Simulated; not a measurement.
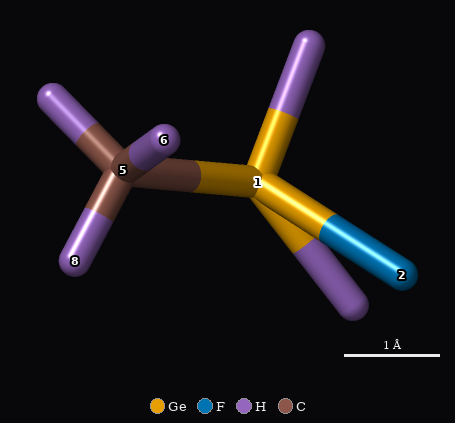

Fig. 1: The input geometry (stick view, seen at a tilt; atoms are numbered from 1 in the order of the input). Sticks mark near contacts.

## CH₅FGe: molecular dynamics (part 1 of 3)

CH₅FGe, computed with RHF/def2-SVP.

It belongs to a series of runs on one base structure; here: dynamics from the highest image of the converged band. Figures and captions count atoms from 1; the log counts them from 0 in places.

Input file
```yaml
crystal:
  periodic: [false, false, false]
  atoms:
    - { symbol: Ge, position_ang: [0.1712, 0.061785, -0.384315] }
    - { symbol: F, position_ang: [1.022989, -0.174939, 1.447036] }
    - { symbol: H, position_ang: [1.62051, 0.0982, 0.389789] }
    - { symbol: H, position_ang: [-0.8642, 1.182945, -0.156426] }
    - { symbol: C, position_ang: [-0.87053, -1.57175, -0.671924] }
    - { symbol: H, position_ang: [-1.430851, -1.797283, 0.23833] }
    - { symbol: H, position_ang: [-1.588062, -1.419956, -1.481128] }
    - { symbol: H, position_ang: [-0.231654, -2.419301, -0.915162] }
basis:
  gaussian: { orbitals: def2-SVP }
hamiltonian:
  xc: hf
md:
  timestep: 0.5
  n_steps: 200
  ensemble: nve
  temperature: 100.0
  initial_velocities: maxwell_boltzmann
  seed: 3087
```

Hardware: 1 thread of Arm Neoverse V2, 24 GiB of memory available, shared host.

Launched with:
```bash
dft run input.yaml --threads 1 --pin off --max-ram 2048MiB --backend cpu --events-out ev --progress --plain --runs-dir out
```

The program's output
```
Engine: dft, aarch64-unknown-linux-gnu
Functional definition: HF
  exchange = exact_x
  correlation = 0
916 factors; integrals over basis functions are off by at most 3.4e-4 eV
mean field evaluation 1: about -60273.7162 eV, gradient 3.3e1 eV
mean field evaluation 2: about -60273.7495 eV, gradient 3.3e1 eV
mean field evaluation 4: about -60276.2535 eV, gradient 3.0e0 eV
mean field evaluation 8: about -60276.2998 eV, gradient 1.2e-1 eV
mean field -60276.29996167 eV, -2215.1131668477 hartree, gradient 1.8e-5 eV, S^2 0.000000; 0 other end points of the search recorded, 0 dependent functions left out
the calculation of the forces begins
reference -60276.29996167 eV, -2215.1131668477 hartree; 26, 26 occupied and 59, 59 virtual orbitals, 916 factors
md step     0: t =     0.00 fs  T =   100.0 K  F+E_penalty+E_count = -60276.29996167 eV  E_kin = 0.077556 eV  conserved = -60276.22240567 eV  (35 SCF iters)
these checks for a lower state are left out or cut short: starts, cluster_reference, orbital_swaps, neighbouring_geometries, increment
916 factors; integrals over basis functions are off by at most 3.4e-4 eV
mean field evaluation 16: about -60276.2972 eV, gradient 2.5e-4 eV
mean field -60276.29719481 eV, -2215.1130651675 hartree, gradient 4.8e-5 eV, S^2 0.000000; 0 other end points of the search recorded, 0 dependent functions left out
the calculation of the forces begins
reference -60276.29719481 eV, -2215.1130651675 hartree; 26, 26 occupied and 59, 59 virtual orbitals, 916 factors
md step     1: t =     0.50 fs  T =    96.5 K  F+E_penalty+E_count = -60276.29719481 eV  E_kin = 0.074863 eV  conserved = -60276.22233213 eV  (38 SCF iters)
[... from here on the SCF iterations and repeated set-up lines of each step are left out, up to the last step ...]
md step     2: t =     1.00 fs  T =    88.1 K  F+E_penalty+E_count = -60276.29048903 eV  E_kin = 0.068316 eV  conserved = -60276.22217332 eV  (38 SCF iters)
md step     3: t =     1.50 fs  T =    77.8 K  F+E_penalty+E_count = -60276.28229067 eV  E_kin = 0.060310 eV  conserved = -60276.22198018 eV  (37 SCF iters)
md step     4: t =     2.00 fs  T =    69.4 K  F+E_penalty+E_count = -60276.27562259 eV  E_kin = 0.053821 eV  conserved = -60276.22180156 eV  (37 SCF iters)
md step     5: t =     2.50 fs  T =    66.6 K  F+E_penalty+E_count = -60276.27330543 eV  E_kin = 0.051632 eV  conserved = -60276.22167317 eV  (38 SCF iters)
md step     6: t =     3.00 fs  T =    71.9 K  F+E_penalty+E_count = -60276.27738320 eV  E_kin = 0.055771 eV  conserved = -60276.22161170 eV  (37 SCF iters)
md step     7: t =     3.50 fs  T =    86.7 K  F+E_penalty+E_count = -60276.28885332 eV  E_kin = 0.067240 eV  conserved = -60276.22161344 eV  (38 SCF iters)
md step     8: t =     4.00 fs  T =   111.0 K  F+E_penalty+E_count = -60276.30773267 eV  E_kin = 0.086077 eV  conserved = -60276.22165568 eV  (36 SCF iters)
md step     9: t =     4.50 fs  T =   144.1 K  F+E_penalty+E_count = -60276.33343785 eV  E_kin = 0.111736 eV  conserved = -60276.22170186 eV  (36 SCF iters)
md step    10: t =     5.00 fs  T =   185.3 K  F+E_penalty+E_count = -60276.36539097 eV  E_kin = 0.143674 eV  conserved = -60276.22171744 eV  (37 SCF iters)
md step    11: t =     5.50 fs  T =   234.6 K  F+E_penalty+E_count = -60276.40362134 eV  E_kin = 0.181927 eV  conserved = -60276.22169388 eV  (37 SCF iters)
md step    12: t =     6.00 fs  T =   293.0 K  F+E_penalty+E_count = -60276.44895773 eV  E_kin = 0.227266 eV  conserved = -60276.22169173 eV  (37 SCF iters)
md step    13: t =     6.50 fs  T =   361.5 K  F+E_penalty+E_count = -60276.50220641 eV  E_kin = 0.280328 eV  conserved = -60276.22187827 eV  (35 SCF iters)
md step    14: t =     7.00 fs  T =   437.5 K  F+E_penalty+E_count = -60276.56182273 eV  E_kin = 0.339317 eV  conserved = -60276.22250571 eV  (36 SCF iters)
md step    15: t =     7.50 fs  T =   511.7 K  F+E_penalty+E_count = -60276.62055677 eV  E_kin = 0.396841 eV  conserved = -60276.22371574 eV  (34 SCF iters)
md step    16: t =     8.00 fs  T =   566.1 K  F+E_penalty+E_count = -60276.66410934 eV  E_kin = 0.439024 eV  conserved = -60276.22508577 eV  (35 SCF iters)
md step    17: t =     8.50 fs  T =   583.9 K  F+E_penalty+E_count = -60276.67812219 eV  E_kin = 0.452868 eV  conserved = -60276.22525461 eV  (34 SCF iters)
md step    18: t =     9.00 fs  T =   572.9 K  F+E_penalty+E_count = -60276.66719474 eV  E_kin = 0.444295 eV  conserved = -60276.22289985 eV  (34 SCF iters)
md step    19: t =     9.50 fs  T =   580.7 K  F+E_penalty+E_count = -60276.66988939 eV  E_kin = 0.450332 eV  conserved = -60276.21955776 eV  (35 SCF iters)
md step    20: t =    10.00 fs  T =   662.7 K  F+E_penalty+E_count = -60276.73353243 eV  E_kin = 0.513973 eV  conserved = -60276.21955975 eV  (34 SCF iters)
md step    21: t =    10.50 fs  T =   815.9 K  F+E_penalty+E_count = -60276.85649807 eV  E_kin = 0.632764 eV  conserved = -60276.22373404 eV  (35 SCF iters)
md step    22: t =    11.00 fs  T =   968.7 K  F+E_penalty+E_count = -60276.97896871 eV  E_kin = 0.751262 eV  conserved = -60276.22770706 eV  (32 SCF iters)
md step    23: t =    11.50 fs  T =  1048.8 K  F+E_penalty+E_count = -60277.04186769 eV  E_kin = 0.813445 eV  conserved = -60276.22842303 eV  (33 SCF iters)
md step    24: t =    12.00 fs  T =  1038.1 K  F+E_penalty+E_count = -60277.03169280 eV  E_kin = 0.805083 eV  conserved = -60276.22660973 eV  (33 SCF iters)
md step    25: t =    12.50 fs  T =   966.6 K  F+E_penalty+E_count = -60276.97373209 eV  E_kin = 0.749638 eV  conserved = -60276.22409379 eV  (32 SCF iters)
md step    26: t =    13.00 fs  T =   882.2 K  F+E_penalty+E_count = -60276.90615462 eV  E_kin = 0.684172 eV  conserved = -60276.22198300 eV  (33 SCF iters)
md step    27: t =    13.50 fs  T =   827.4 K  F+E_penalty+E_count = -60276.86233215 eV  E_kin = 0.641692 eV  conserved = -60276.22063987 eV  (33 SCF iters)
md step    28: t =    14.00 fs  T =   830.3 K  F+E_penalty+E_count = -60276.86406310 eV  E_kin = 0.643946 eV  conserved = -60276.22011739 eV  (33 SCF iters)
md step    29: t =    14.50 fs  T =   902.0 K  F+E_penalty+E_count = -60276.91997483 eV  E_kin = 0.699528 eV  conserved = -60276.22044665 eV  (33 SCF iters)
md step    30: t =    15.00 fs  T =  1035.4 K  F+E_penalty+E_count = -60277.02476714 eV  E_kin = 0.803035 eV  conserved = -60276.22173180 eV  (35 SCF iters)
md step    31: t =    15.50 fs  T =  1204.0 K  F+E_penalty+E_count = -60277.15782152 eV  E_kin = 0.933754 eV  conserved = -60276.22406784 eV  (34 SCF iters)
md step    32: t =    16.00 fs  T =  1360.9 K  F+E_penalty+E_count = -60277.28262834 eV  E_kin = 1.055457 eV  conserved = -60276.22717132 eV  (34 SCF iters)
md step    33: t =    16.50 fs  T =  1448.3 K  F+E_penalty+E_count = -60277.35290040 eV  E_kin = 1.123282 eV  conserved = -60276.22961864 eV  (32 SCF iters)
md step    34: t =    17.00 fs  T =  1427.8 K  F+E_penalty+E_count = -60277.33585843 eV  E_kin = 1.107340 eV  conserved = -60276.22851806 eV  (32 SCF iters)
md step    35: t =    17.50 fs  T =  1329.0 K  F+E_penalty+E_count = -60277.25316043 eV  E_kin = 1.030724 eV  conserved = -60276.22243649 eV  (32 SCF iters)
md step    36: t =    18.00 fs  T =  1259.8 K  F+E_penalty+E_count = -60277.19390238 eV  E_kin = 0.977071 eV  conserved = -60276.21683163 eV  (31 SCF iters)
md step    37: t =    18.50 fs  T =  1310.1 K  F+E_penalty+E_count = -60277.23518795 eV  E_kin = 1.016072 eV  conserved = -60276.21911558 eV  (32 SCF iters)
md step    38: t =    19.00 fs  T =  1444.1 K  F+E_penalty+E_count = -60277.34598008 eV  E_kin = 1.119995 eV  conserved = -60276.22598541 eV  (31 SCF iters)
md step    39: t =    19.50 fs  T =  1546.8 K  F+E_penalty+E_count = -60277.42910697 eV  E_kin = 1.199621 eV  conserved = -60276.22948558 eV  (32 SCF iters)
md step    40: t =    20.00 fs  T =  1548.4 K  F+E_penalty+E_count = -60277.42921721 eV  E_kin = 1.200887 eV  conserved = -60276.22833041 eV  (32 SCF iters)
md step    41: t =    20.50 fs  T =  1461.3 K  F+E_penalty+E_count = -60277.35866761 eV  E_kin = 1.133320 eV  conserved = -60276.22534725 eV  (35 SCF iters)
md step    42: t =    21.00 fs  T =  1338.8 K  F+E_penalty+E_count = -60277.26093632 eV  E_kin = 1.038300 eV  conserved = -60276.22263675 eV  (34 SCF iters)
md step    43: t =    21.50 fs  T =  1234.4 K  F+E_penalty+E_count = -60277.17823864 eV  E_kin = 0.957370 eV  conserved = -60276.22086897 eV  (34 SCF iters)
md step    44: t =    22.00 fs  T =  1185.0 K  F+E_penalty+E_count = -60277.13909576 eV  E_kin = 0.919003 eV  conserved = -60276.22009326 eV  (34 SCF iters)
md step    45: t =    22.50 fs  T =  1206.6 K  F+E_penalty+E_count = -60277.15613580 eV  E_kin = 0.935826 eV  conserved = -60276.22030981 eV  (33 SCF iters)
md step    46: t =    23.00 fs  T =  1294.5 K  F+E_penalty+E_count = -60277.22558758 eV  E_kin = 1.003941 eV  conserved = -60276.22164689 eV  (33 SCF iters)
md step    47: t =    23.50 fs  T =  1420.1 K  F+E_penalty+E_count = -60277.32561938 eV  E_kin = 1.101380 eV  conserved = -60276.22423925 eV  (33 SCF iters)
md step    48: t =    24.00 fs  T =  1531.7 K  F+E_penalty+E_count = -60277.41562321 eV  E_kin = 1.187929 eV  conserved = -60276.22769463 eV  (32 SCF iters)
md step    49: t =    24.50 fs  T =  1566.2 K  F+E_penalty+E_count = -60277.44479089 eV  E_kin = 1.214689 eV  conserved = -60276.23010157 eV  (32 SCF iters)
md step    50: t =    25.00 fs  T =  1489.5 K  F+E_penalty+E_count = -60277.38316010 eV  E_kin = 1.155187 eV  conserved = -60276.22797321 eV  (32 SCF iters)
md step    51: t =    25.50 fs  T =  1352.3 K  F+E_penalty+E_count = -60277.26959788 eV  E_kin = 1.048825 eV  conserved = -60276.22077245 eV  (32 SCF iters)
md step    52: t =    26.00 fs  T =  1280.5 K  F+E_penalty+E_count = -60277.20947832 eV  E_kin = 0.993074 eV  conserved = -60276.21640388 eV  (33 SCF iters)
md step    53: t =    26.50 fs  T =  1343.3 K  F+E_penalty+E_count = -60277.26307590 eV  E_kin = 1.041841 eV  conserved = -60276.22123497 eV  (34 SCF iters)
md step    54: t =    27.00 fs  T =  1463.8 K  F+E_penalty+E_count = -60277.36356192 eV  E_kin = 1.135249 eV  conserved = -60276.22831287 eV  (32 SCF iters)
md step    55: t =    27.50 fs  T =  1517.2 K  F+E_penalty+E_count = -60277.40675999 eV  E_kin = 1.176711 eV  conserved = -60276.23004920 eV  (33 SCF iters)
md step    56: t =    28.00 fs  T =  1459.5 K  F+E_penalty+E_count = -60277.35929807 eV  E_kin = 1.131960 eV  conserved = -60276.22733820 eV  (31 SCF iters)
md step    57: t =    28.50 fs  T =  1330.8 K  F+E_penalty+E_count = -60277.25581413 eV  E_kin = 1.032092 eV  conserved = -60276.22372242 eV  (32 SCF iters)
md step    58: t =    29.00 fs  T =  1197.4 K  F+E_penalty+E_count = -60277.14972487 eV  E_kin = 0.928647 eV  conserved = -60276.22107834 eV  (33 SCF iters)
md step    59: t =    29.50 fs  T =  1112.3 K  F+E_penalty+E_count = -60277.08243186 eV  E_kin = 0.862643 eV  conserved = -60276.21978905 eV  (34 SCF iters)
md step    60: t =    30.00 fs  T =  1102.7 K  F+E_penalty+E_count = -60277.07489999 eV  E_kin = 0.855177 eV  conserved = -60276.21972290 eV  (34 SCF iters)
md step    61: t =    30.50 fs  T =  1170.3 K  F+E_penalty+E_count = -60277.12837541 eV  E_kin = 0.907606 eV  conserved = -60276.22076937 eV  (34 SCF iters)
md step    62: t =    31.00 fs  T =  1293.1 K  F+E_penalty+E_count = -60277.22581501 eV  E_kin = 1.002842 eV  conserved = -60276.22297281 eV  (33 SCF iters)
md step    63: t =    31.50 fs  T =  1425.8 K  F+E_penalty+E_count = -60277.33203986 eV  E_kin = 1.105783 eV  conserved = -60276.22625678 eV  (35 SCF iters)
md step    64: t =    32.00 fs  T =  1505.4 K  F+E_penalty+E_count = -60277.39710526 eV  E_kin = 1.167518 eV  conserved = -60276.22958713 eV  (33 SCF iters)
md step    65: t =    32.50 fs  T =  1476.5 K  F+E_penalty+E_count = -60277.37515423 eV  E_kin = 1.145148 eV  conserved = -60276.23000609 eV  (33 SCF iters)
md step    66: t =    33.00 fs  T =  1346.7 K  F+E_penalty+E_count = -60277.26892887 eV  E_kin = 1.044463 eV  conserved = -60276.22446574 eV  (33 SCF iters)
md step    67: t =    33.50 fs  T =  1223.4 K  F+E_penalty+E_count = -60277.16569813 eV  E_kin = 0.948839 eV  conserved = -60276.21685893 eV  (33 SCF iters)
md step    68: t =    34.00 fs  T =  1232.9 K  F+E_penalty+E_count = -60277.17340355 eV  E_kin = 0.956176 eV  conserved = -60276.21722726 eV  (34 SCF iters)
md step    69: t =    34.50 fs  T =  1369.4 K  F+E_penalty+E_count = -60277.28704017 eV  E_kin = 1.062056 eV  conserved = -60276.22498404 eV  (34 SCF iters)
md step    70: t =    35.00 fs  T =  1503.6 K  F+E_penalty+E_count = -60277.39615274 eV  E_kin = 1.166107 eV  conserved = -60276.23004610 eV  (33 SCF iters)
md step    71: t =    35.50 fs  T =  1535.2 K  F+E_penalty+E_count = -60277.41993739 eV  E_kin = 1.190662 eV  conserved = -60276.22927566 eV  (33 SCF iters)
md step    72: t =    36.00 fs  T =  1463.9 K  F+E_penalty+E_count = -60277.36126166 eV  E_kin = 1.135350 eV  conserved = -60276.22591149 eV  (32 SCF iters)
md step    73: t =    36.50 fs  T =  1346.5 K  F+E_penalty+E_count = -60277.26702917 eV  E_kin = 1.044263 eV  conserved = -60276.22276582 eV  (34 SCF iters)
md step    74: t =    37.00 fs  T =  1243.8 K  F+E_penalty+E_count = -60277.18536288 eV  E_kin = 0.964623 eV  conserved = -60276.22074010 eV  (34 SCF iters)
md step    75: t =    37.50 fs  T =  1197.7 K  F+E_penalty+E_count = -60277.14876466 eV  E_kin = 0.928913 eV  conserved = -60276.21985149 eV  (34 SCF iters)
md step    76: t =    38.00 fs  T =  1227.2 K  F+E_penalty+E_count = -60277.17176848 eV  E_kin = 0.951729 eV  conserved = -60276.22003997 eV  (34 SCF iters)
md step    77: t =    38.50 fs  T =  1327.7 K  F+E_penalty+E_count = -60277.25110846 eV  E_kin = 1.029684 eV  conserved = -60276.22142438 eV  (34 SCF iters)
md step    78: t =    39.00 fs  T =  1470.0 K  F+E_penalty+E_count = -60277.36421279 eV  E_kin = 1.140062 eV  conserved = -60276.22415030 eV  (32 SCF iters)
md step    79: t =    39.50 fs  T =  1599.8 K  F+E_penalty+E_count = -60277.46848437 eV  E_kin = 1.240719 eV  conserved = -60276.22776547 eV  (33 SCF iters)
md step    80: t =    40.00 fs  T =  1651.5 K  F+E_penalty+E_count = -60277.51101510 eV  E_kin = 1.280872 eV  conserved = -60276.23014333 eV  (33 SCF iters)
md step    81: t =    40.50 fs  T =  1592.6 K  F+E_penalty+E_count = -60277.46277029 eV  E_kin = 1.235153 eV  conserved = -60276.22761751 eV  (33 SCF iters)
md step    82: t =    41.00 fs  T =  1480.5 K  F+E_penalty+E_count = -60277.36834983 eV  E_kin = 1.148226 eV  conserved = -60276.22012401 eV  (33 SCF iters)
md step    83: t =    41.50 fs  T =  1444.2 K  F+E_penalty+E_count = -60277.33639448 eV  E_kin = 1.120038 eV  conserved = -60276.21635655 eV  (33 SCF iters)
md step    84: t =    42.00 fs  T =  1542.8 K  F+E_penalty+E_count = -60277.41851191 eV  E_kin = 1.196540 eV  conserved = -60276.22197165 eV  (34 SCF iters)
md step    85: t =    42.50 fs  T =  1686.5 K  F+E_penalty+E_count = -60277.53695783 eV  E_kin = 1.307983 eV  conserved = -60276.22897510 eV  (35 SCF iters)
md step    86: t =    43.00 fs  T =  1750.8 K  F+E_penalty+E_count = -60277.58812632 eV  E_kin = 1.357881 eV  conserved = -60276.23024547 eV  (33 SCF iters)
md step    87: t =    43.50 fs  T =  1699.7 K  F+E_penalty+E_count = -60277.54549730 eV  E_kin = 1.318201 eV  conserved = -60276.22729583 eV  (33 SCF iters)
md step    88: t =    44.00 fs  T =  1578.6 K  F+E_penalty+E_count = -60277.44800452 eV  E_kin = 1.224337 eV  conserved = -60276.22366708 eV  (33 SCF iters)
md step    89: t =    44.50 fs  T =  1455.6 K  F+E_penalty+E_count = -60277.34996912 eV  E_kin = 1.128908 eV  conserved = -60276.22106147 eV  (34 SCF iters)
md step    90: t =    45.00 fs  T =  1383.3 K  F+E_penalty+E_count = -60277.29263799 eV  E_kin = 1.072859 eV  conserved = -60276.21977869 eV  (34 SCF iters)
```

Cost: the run behind this (8 atoms in its input) took 5.2 min of wall time on one thread of Arm Neoverse V2. The machine was shared, and the program was a development build.
